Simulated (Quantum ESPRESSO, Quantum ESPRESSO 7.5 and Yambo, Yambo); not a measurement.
**Excitons of WSeS (2H monolayer (Janus)) on ever denser meshes**

Wanted: excitons and ε₂ of WSeS (2H monolayer (Janus)), with cost.

Program: Quantum ESPRESSO 7.5 and Yambo 5.3.0. Level of theory: PBE and many-body steps on it, plane waves. Results are calculated unless marked as measured.

**1. Set-up**

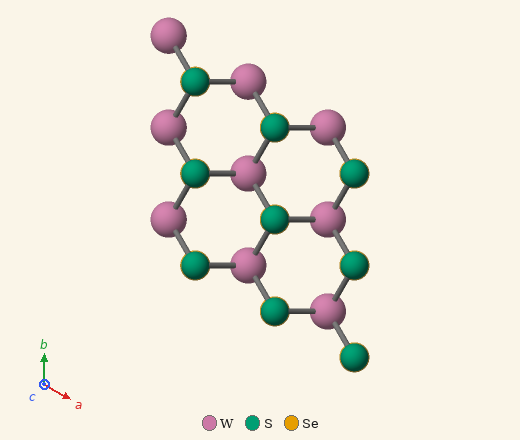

Start, viewed from above; tungsten pink, sulfur teal, selenium orange. 3×3×1 cells are drawn.

The cell holds 3 atoms: 1 W, 1 S and 1 Se. Cell: a = 3.253 Å, b = 3.253 Å, c = 16.000 Å, α = 90.0°, β = 90.0°, γ = 120.0°. Vacuum lies along c.

The structure was relaxed with PBE. The runs that relaxed it are not among those shown. Spin-orbit coupling is left out unless a step names it.

**2. Empty states on the mesh, 6×6×1 mesh, 90 bands**

This step: Quantum ESPRESSO 7.5; DFT, PBE, plane waves, norm-conserving pseudopotentials.

The sums over transitions need many empty states on a uniform mesh; this step solves for them.

pw.in reads:

```
&control
  calculation = 'nscf'
  prefix = 'x'
  outdir = 'o'
  pseudo_dir = 'pseudo'
/
&system
  ibrav = 0
  nat = 3
  ntyp = 3
  ecutwfc = 104.0
  nbnd = 90
  force_symmorphic = .true.
/
&electrons
  conv_thr = 1e-9
  electron_maxstep = 80
  diago_full_acc = .true.
  diago_thr_init = 5e-6
/
ATOMIC_SPECIES
  W 183.84 W.upf
  S 32.06 S.upf
  Se 78.971 Se.upf
CELL_PARAMETERS angstrom
  3.2527571204 -0.0000000001 0.0000000000
  -1.6263785601 2.8169702987 0.0000000000
  0.0000000000 0.0000000000 16.0000000000
ATOMIC_POSITIONS crystal
  W 0.3333333333 0.6666666667 0.5036943760
  S 0.6666666667 0.3333333333 0.5997470333
  Se 0.6666666667 0.3333333333 0.3965585907
K_POINTS automatic
  6 6 1 0 0 0
```

Run with:

```console
OMP_NUM_THREADS=1 mpirun -n 8 pw.x -nk 4 -in pw.in > pw.out
```

The program printed:

```text
Program PWSCF v.7.5 starts

     This program is part of the open-source Quantum ESPRESSO suite
     for quantum simulation of materials; please cite
         "P. Giannozzi et al., J. Phys.:Condens. Matter 21 395502 (2009);
         "P. Giannozzi et al., J. Phys.:Condens. Matter 29 465901 (2017);
         "P. Giannozzi et al., J. Chem. Phys. 152 154105 (2020);
     in publications or presentations arising from this work. More details at

     Atomic positions and unit cell read from directory:
     o/x.save/

     Message from routine setup:
[...]
-206.3350-145.8337-145.8337-145.7891 -72.5156 -46.0289 -46.0250 -45.9916
[...]
29.4069  29.5719  29.6952  30.4733  30.5514  30.9267  31.3238  32.1047
    32.1913  32.5606  33.3258  33.3454  33.9996  34.0631  34.0933  34.4371
    34.6096  35.1564

          k =-0.0000-0.5774 0.0000 ( 17688 PWs)   bands (ev):

     [... further k-points ...]

     highest occupied, lowest unoccupied level (ev):     1.5289    3.2243

     XML data file, pseudopotentials, collected wavefunctions

=------------------------------------------------------------------------------=
   JOB DONE.
=------------------------------------------------------------------------------=
```

Elapsed: 18 s, on 8 MPI ranks of Arm Neoverse V2, shared host; peak memory 1.1 GiB.

This step gave:

```yaml
gap: 1.695 eV
k_of_the_valence_top: 0.3333, 0.3333, 0
k_of_the_conduction_bottom: 0.3333, 0.3333, 0
least_direct_gap: 1.695 eV
k_points_computed: 7
lowest_point_of_the_top_converged_band_above_the_valence_top: 31.41 eV
```

On this mesh the gap is 1.695 eV.

The density comes from a self-consistent run that is not shown.

**3. Conversion and set-up**

This step: Yambo 5.3.0; conversion and set-up on PBE, plane waves, norm-conserving pseudopotentials.

The states are converted to the many-body program's format and the q mesh is built.

Run with:

```console
(cd o/x.save; p2y > p2y.log; mv SAVE ../..); yambo > setup.log
```

The program printed:

```text
 Yambo, version 5.3.0

 [02] CORE Variables Setup
 =========================

  [02.01] Unit cells
  ==================

  Cell kind             :  HCP
  Atoms in the cell     :  W  S  Se
  number of W  atoms    :  1
  number of S  atoms    :  1
  number of Se atoms    :  1

  List of atomic masses
  Mass of W     :  183.8400
  Mass of S     :  32.06000
  Mass of Se    :  78.97100

  List of atomic coordinates    : [cc]
  W1       : -0.18136E-09   3.5489       15.230      order 1
  S1       :   3.07341   1.77443  18.13372  order 2
[...]
BZ  Q-points                                      :   36

 K/Q-points units:
 rlu = crystal or reduced units; cc = cartesian coordinates; iku = interal k-units

 Q [1]          [rlu]:  0.000000  0.000000  0.000000
 Q [2]          [rlu]: -0.18222E-16  0.16667       0.0000
 Q [3]          [rlu]: -0.36445E-16  0.33333       0.0000
 Q [4]          [rlu]:  0.54667E-16 -0.50000       0.0000
 Q [5]          [rlu]:  0.166667  0.166667  0.000000
 Q [6]          [rlu]:  0.166667  0.333333  0.000000
 Q [7]          [rlu]:  0.333333  0.333333  0.000000

  [03.01] X indexes
  =================

   [03.01.01] Sigma indexes
   ========================

 [06] Game Over & Game summary
```

**4. Screening and self-energy, 6×6×1 mesh, 90 bands, screening to 108.8 eV**

G0W0 replaces the xc potential by the self-energy, built once from these orbitals. Only a window of levels is corrected, while the sums run over the empty bands that the input names.

This step: G0W0 on PBE, plane waves, norm-conserving pseudopotentials.

gw1.in reads:

```
HF_and_locXC
gw0
dyson
ppa
em1d
rim_cut
rim_w
RandQpts= 3000000
RandGvec= 100 RL
CUTGeo= "slab z"
RandGvecW= 9 RL
EXXRLvcs= 104 Ry
VXCRLvcs= 416 Ry
Chimod= "HARTREE"
% BndsRnXp
 1 | 90 |
%
NGsBlkXp= 8 Ry
% LongDrXp
 1 | 1 | 0 |
%
% GbndRnge
 1 | 90 |
%
DysSolver= "n"
ExtendOut
PPAPntXp= 27.21138 eV
% QPkrange
 7 | 7 | 21 | 24 |
 1 | 1 | 21 | 24 |
%
```

Run with:

```console
OMP_NUM_THREADS=2 mpirun -n 4 yambo -F gw1.in -J gw1 -C gw1 > gw1.log
```

The program printed:

```text
 Yambo, version 5.3.0

 [02] CORE Variables Setup
 =========================

  [... cell, symmetries and grids as in the set-up ...]

  [02.05] Energies & Occupations
  ==============================

  [X] === General ===
  [X] Electronic Temperature                        :  0.000000  0.000000 [eV K]
  [X] Bosonic    Temperature                        :  0.000000  0.000000 [eV K]
  [X] Finite Temperature mode                       : no
  [X] El. density                                   :  0.30012E+24 [cm-3]
[...]
QP @ state[ 1 ] b range                          :  21  24
  QP @ state[ 2 ] K range                          :   7   7
  QP @ state[ 2 ] b range                          :  21  24
  GF energies kind                                 : Perdew, Burke & Ernzerhof(X)+Perdew, Burke & Ernzerhof(C)
  GF WF`s kind                                     : Perdew, Burke & Ernzerhof(X)+Perdew, Burke & Ernzerhof(C)
  Xs energies kind                                 : Perdew, Burke & Ernzerhof(X)+Perdew, Burke & Ernzerhof(C)
  Xs WF`s kind                                     : Perdew, Burke & Ernzerhof(X)+Perdew, Burke & Ernzerhof(C)

 [14] Game Over & Game summary
```

This step gave:

```yaml
g0w0_gap_on_the_points_computed: 2.668 eV
starting_gap_on_the_mesh: 1.695 eV
k_of_the_valence_top: 0.3333, 0.3333, 0
k_of_the_conduction_bottom: 0.3333, 0.3333, 0
least_direct_g0w0_gap_on_the_computed_points: 2.668 eV
```

The gap on the mesh goes from 1.70 eV to 2.67 eV, a correction of +0.97 eV.

The gap opens by 0.973 eV; the next steps shift the empty bands rigidly by 0.973 eV. The exciton steps add spin-orbit coupling, which this shift does not hold.

**5. Empty states on the mesh, 6×6×1 mesh, 78 bands**

This step: Quantum ESPRESSO 7.5; DFT, PBE with spin-orbit coupling, plane waves, norm-conserving pseudopotentials.

Changes to pw.in since step 2:

```diff
@@ -11,4 +11,6 @@
   ecutwfc = 104.0
-  nbnd = 90
+  nbnd = 78
   force_symmorphic = .true.
+  noncolin = .true.
+  lspinorb = .true.
 /
```

Run with:

```console
OMP_NUM_THREADS=1 mpirun -n 8 pw.x -nk 4 -in pw.in > pw.out
```

The program printed:

```text
[banner, memory and clock lines left out]
Program PWSCF v.7.5 starts

     Atomic positions and unit cell read from directory:
     o/x.save/

     Message from routine setup:
     using ibrav=0 with symmetry is DISCOURAGED, use correct ibrav instead

     bravais-lattice index     =            0
     lattice parameter (alat)  =       6.1468  a.u.
     unit-cell volume          =     989.3512 (a.u.)^3
     number of atoms/cell      =            3
     number of atomic types    =            3
     number of electrons       =        44.00
[...]
13.9011  13.9583  14.5882  14.6036  14.6770  14.7034

          k = 0.0000 0.3849 0.0000 ( 17727 PWs)   bands (ev):

  -206.2445-206.2445-149.7234-149.7234-143.8667-143.8667-143.8378-143.8378
[...]
8.4681   8.4808   9.1173   9.1807   9.6179   9.6592  10.8851  10.9059
    11.3301  11.3670  12.4517  12.5794  12.8396  12.9577  13.3887  13.4014
    13.6555  13.6909  14.7058  14.7162  15.0907  15.1151

          k =-0.0000-0.5774 0.0000 ( 17688 PWs)   bands (ev):

     [... further k-points ...]

     highest occupied, lowest unoccupied level (ev):     1.7649    3.1938

     XML data file, pseudopotentials, collected wavefunctions
```

The job ended after 28 s (8 MPI ranks; peak memory 1.6 GiB; 3.5 min of CPU time).

This step gave:

```yaml
gap: 1.429 eV
k_of_the_valence_top: 0.3333, 0.3333, 0
k_of_the_conduction_bottom: 0.3333, 0.3333, 0
least_direct_gap: 1.429 eV
k_points_computed: 7
lowest_point_of_the_top_converged_band_above_the_valence_top: 12.02 eV
```

On this mesh the gap is 1.429 eV.

The density comes from a self-consistent run that is not shown, made with spin-orbit coupling and fully relativistic files.

**6. Conversion and set-up**

This step: Yambo 5.3.0; conversion and set-up on PBE with spin-orbit coupling, plane waves, norm-conserving pseudopotentials.

Run with:

```console
(cd o/x.save; p2y > p2y.log; mv SAVE ../..); yambo > setup.log
```

The program printed:

```text
 Yambo, version 5.3.0

 [02] CORE Variables Setup
 =========================

  [02.01] Unit cells
  ==================

  Cell kind             :  HCP
  Atoms in the cell     :  W  S  Se
  number of W  atoms    :  1
  number of S  atoms    :  1
  number of Se atoms    :  1

  List of atomic masses
  Mass of W     :  183.8400
  Mass of S     :  32.06000
  Mass of Se    :  78.97100

  List of atomic coordinates    : [cc]
  W1       : -0.18136E-09   3.5489       15.230      order 1
  S1       :   3.07341   1.77443  18.13372  order 2
[...]
BZ  Q-points                                      :   36

 K/Q-points units:
 rlu = crystal or reduced units; cc = cartesian coordinates; iku = interal k-units

 Q [1]          [rlu]:  0.000000  0.000000  0.000000
 Q [2]          [rlu]: -0.18222E-16  0.16667       0.0000
 Q [3]          [rlu]: -0.36445E-16  0.33333       0.0000
 Q [4]          [rlu]:  0.54667E-16 -0.50000       0.0000
 Q [5]          [rlu]:  0.166667  0.166667  0.000000
 Q [6]          [rlu]:  0.166667  0.333333  0.000000
 Q [7]          [rlu]:  0.333333  0.333333  0.000000

  [03.01] X indexes
  =================

   [03.01.01] Sigma indexes
   ========================

 [06] Game Over & Game summary
```

(Continued in part 2 of 4.)

[Paths, hosts, dates, memory and timing lines, banners, echoed tables and standing remarks are left out of the program output.]

[Logs are printed without paths, hosts, clocks, repeated set-up lines and the standing remarks that a program may print on its own settings, such as how far it seeks lower states.]

[Runs of the session that timed out or met a known fault of the program may be left out.]

[Hosts, paths, dates, database ids (printed as entryN), source tags and the programs' standing remarks are cut or masked in the printed files.]
